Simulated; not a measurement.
Single-point calculation of GaB$_{2}$

System: GaB$_{2}$ (3 atoms in the cell).
Method: DFT, PBE, plane waves, PAW, no spin polarisation.

The structure was built on a prototype by a generator; it need not be a known phase. Figures and captions count atoms from 1; the log counts them from 0 in places.

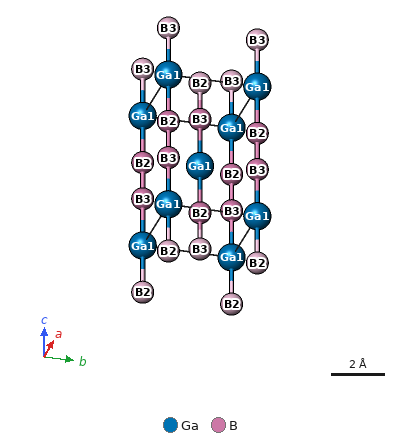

**Figure 1.** The input geometry (ball-and-stick view of the cell 2 times as large as that of the calculation, set on its symmetry axes, seen at an oblique angle; neighbours outside the cell are drawn fainter; atoms are numbered from 1 in the order of the input). Near neighbours in the crystal (not all of them lie inside the picture): Ga has 2 B at 2.01 Å; B has 1 B at 1.56 Å and 1 Ga at 2.01 Å.

Summary

| quantity | value |
| --- | --- |
| outcome | converged |
| space group (tolerance 0.01 Å) | I4/mmm (139) |
| electrons treated | 19 |
| free energy | −4091.9844 eV |
| Fermi energy | 9.188 eV |
| gap on the k-point mesh | none (metallic) |
| pressure | −0.02 GPa |
| largest force (length of the vector) | 0.002 eV/Å |
| hardware | 1 thread of Intel Xeon @ 2.50GHz (Skylake/Cascade Lake), 192 GiB of memory available, shared host |
| wall time | 17 s |
| peak memory | 0.55 GiB |

Remarks

Settings chosen away from the usual ones: basis.ecutwfc removed.

The input
```yaml
crystal:
  lattice:
    - [-1.7638257212, 1.7638257212, 2.7872544273]
    - [1.7638257212, -1.7638257212, 2.7872544273]
    - [1.7638257212, 1.7638257212, -2.7872544273]
  atoms:
    - { symbol: Ga, position: [0.0, 0.0, 0.0] }
    - { symbol: B, position: [0.6397856648, 0.6397856648, 0.0] }
    - { symbol: B, position: [0.3602143352, 0.3602143352, 0.0] }
kpoints:
  mp_grid: { grid: [18, 18, 18] }
hamiltonian:
  xc: pbe
scf:
  occupations: { method: gaussian, width: 0.1 }
output:
  forces: true
  eigenvalues: true
  stress: true
```

Launched with:
```bash
dft run input.yaml --threads 1 --pin off --max-ram 2560MiB --backend cpu --events-out ev --progress --plain --runs-dir out
```

The program's output
```
Engine: dft, x86_64-unknown-linux-gnu
Pseudopotentials: kind: paw
Pseudopotential: Ga, paw, valence charge 13, recommended cutoff 420 eV (normal), Ga.paw
Pseudopotential: B, paw, valence charge 3, recommended cutoff 420 eV (normal), B.paw
Functional definition: PBE
  parameter kappa = 0.804
  parameter beta = 0.06672455060314922
  exchange = pbe_x(kappa = kappa, mu = beta*pi^2/3)
  correlation = pbe_c(beta = beta)
Crystal: 3 atoms, lattice volume = 34.685 Å³
Basis set: ecut = 420 eV, 673 PW (Γ), exchange–correlation on 54×54×54 points (8 copies of the dense FFT grid, shifted against one another)
Bands: 14, of which v1, the nominal top of the filled ones, is band 10 counted from 1 (9 counted from 0)
Symmetry: 16 space group operations
Space group: I4/mmm (ITA 139), of the structure as read, at distance tolerance 3.3e-5 Å
k-points: 480 of 5832
Non-local potential: Ga, projectors of the file, l = 0: 2, l = 1: 2, l = 2: 3, l = 3: 1
Non-local potential: B, projectors of the file, l = 0: 2, l = 1: 2, l = 2: 1
PAW form: soft (Blöchl's): semilocal exchange-correlation on the pseudo side does not see the compensation charge
PAW one-centre angular grid: Ga, 590 points (default); XC on 64 Gauss nodes
PAW one-centre angular grid: B, 110 points (default); XC on 64 Gauss nodes
Initial density: superposition of atomic densities (neutral atoms: chi_scale 0, normalization atom), corrected by the library's trained network
Initial wavefunctions: pseudopotential atomic-orbital guess
Functional: x = pbe(κ = 0.804, μ = 0.2195149727645171), c = pbe(β = 0.06672455060314922)
SCF iter   1: F=—  HF=-4091.984465 eV  |F-HF|=—  |Δ(HF+E_count)|=         —  Δρ=3.77e-3  dr2=3.88e-3  ethr=1.77e-3  ⟨swp⟩=5.1  Hψ=34074  notcnv=0
preconditioner: auto → Kerker (q_TF=auto, 2.468 Å⁻¹)  [metal: Δε(μ)=0.010 eV  Ē_g=14.843 eV  σ=0.100 eV  W_gap=0.05  n_scr=10 (ndim 8)  ℏωp=27.5 eV  f_vac=0.000  D(μ)=0.82/eV (n_scr^D=0)]
SCF iter   2: F=—  HF=-4091.984299 eV  |F-HF|=—  |Δ(HF+E_count)|=   1.66e-4  Δρ=2.41e-3  dr2=1.35e-3  ethr=2.04e-5  ⟨swp⟩=1.6  Hψ=12651  notcnv=0
SCF iter   3: F=—  HF=-4091.984726 eV  |F-HF|=—  |Δ(HF+E_count)|=   4.26e-4  Δρ=1.08e-3  dr2=3.23e-4  ethr=7.11e-6  ⟨swp⟩=2.2  Hψ=10879  notcnv=0
SCF iter   4: F=—  HF=-4091.984394 eV  |F-HF|=—  |Δ(HF+E_count)|=   3.31e-4  Δρ=2.83e-4  dr2=2.66e-5  ethr=1.70e-6  ⟨swp⟩=2.3  Hψ=10775  notcnv=0
SCF iter   5: F=—  HF=-4091.984389 eV  |F-HF|=—  |Δ(HF+E_count)|=   5.54e-6  Δρ=1.09e-4  dr2=3.18e-6  ethr=1.40e-7  ⟨swp⟩=2.0  Hψ=10843  notcnv=0
SCF iter   6: F=—  HF=-4091.984389 eV  |F-HF|=—  |Δ(HF+E_count)|=   1.27e-7  Δρ=4.38e-5  dr2=3.70e-7  ethr=1.67e-8  ⟨swp⟩=2.2  Hψ=9636  notcnv=0
SCF iter   7: F=-4091.984389 eV  HF=-4091.984389 eV  |F-HF|=1.08e-7  |Δ(HF+E_count)|=   2.17e-8  Δρ=1.86e-5  dr2=6.65e-8  ethr=5.26e-10  ⟨swp⟩=4.8  Hψ=24446  notcnv=0
SCF 1 converged in 7 iterations: F = -4091.984389 eV  dr2 = 6.65e-8
  greatest PAW one-centre occupation: 0.995 electrons in one spin orbital (limit 2), on the Ga atom at site 0 (counted from 0), in its partial waves of l = 2
SCF converged after 7 iterations
Free energy (F): -4091.984389 eV
Harris-Foulkes:  -4091.984389 eV  (|F-HF|=1.08e-7)
Internal energy: -4091.980293 eV  (E = F + TS)
E sigma→0 (E₀):  -4091.982341 eV
Entropy (-TS):   -0.004095 eV (-1.365 meV/atom)
Fermi energy:    9.187601 eV
--- Per-component energies (eV) ---
  E_band       = -24.628155
  E_kinetic    = 205.249685
  E_local      = -1985.059616  (includes V_loc(G=0)·N_el)
  E_nonlocal   = 449.422096
  E_hartree    = 925.892808
  E_xc         = -130.938455
  E_vxc        = -131.136321  (∫ρ·V_xc dr)
  E_paw        = -2145.035869  (= ΣΔE_a)
  E_vpaw       = -414.904262  (= ΣTr[D̂ρ^β])
  E_aug_tail   = -0.000115  (compensation charges beyond the density's cutoff)
  E_ewald      = -1411.510827
  E_smearing   = -0.004095  (= −TS)
  E_closure    = -0.000000  (closes the sum)
  Σ components = -4091.984389   (vs F -4091.984389, Δ=0.00e0)
--- Forces (eV/Å), atoms counted from 1 ---
  atom   1  Ga     0.00000000     0.00000000     0.00000000
  atom   2  B      0.00000000    -0.00000000    -0.00225749
  atom   3  B      0.00000000     0.00000000     0.00225749
  max |Σ_I F_I| component: 5.55e-17 eV/Å
--- Stress (GPa, compression-positive) ---
       -0.003704       0.000000       0.000000
        0.000000      -0.003704       0.000000
        0.000000       0.000000      -0.045897
  P = ⅓ Tr σ = -0.0178 GPa (-0.178 kbar)
--- Band table (eV; the first three rows and the last of 480) ---
  k-point 0: bands = ["-5.9454", "-5.8016", "-5.7738", "-5.7553", "-5.7553", "-3.8085", "5.8073", "8.0051", "9.6069", "9.6069", "11.3273", "11.3273", "15.4312", "15.4822"]
  k-point 1: bands = ["-5.9442", "-5.7993", "-5.7761", "-5.7568", "-5.7533", "-3.7422", "5.6524", "7.7576", "9.4985", "9.7506", "11.1812", "11.6506", "15.4929", "15.5498"]
  k-point 2: bands = ["-5.9410", "-5.7926", "-5.7832", "-5.7611", "-5.7477", "-3.5429", "5.2748", "7.2067", "9.2011", "10.0216", "10.8059", "12.4217", "14.6233", "15.7567"]
  k-point 479: bands = ["-5.9697", "-5.8265", "-5.7566", "-5.6804", "-5.6804", "-0.4221", "0.8706", "5.6628", "5.9619", "5.9619", "13.6813", "14.2348", "16.8699", "16.8699"]
```

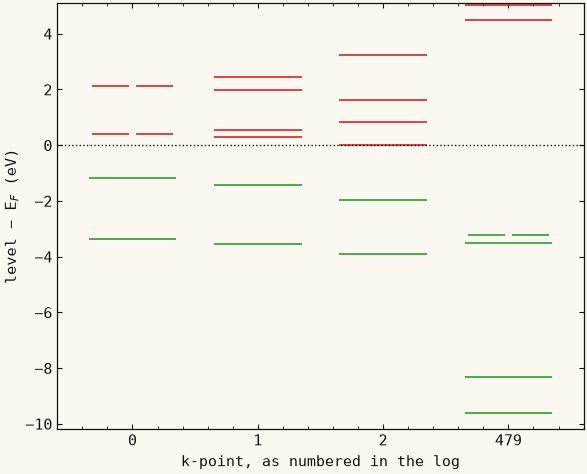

**Figure 2.** Kohn–Sham levels near the Fermi level (dotted) at the few k-points that the log prints; levels within 0.02 eV of each other stand side by side. The system is metallic on the full mesh.
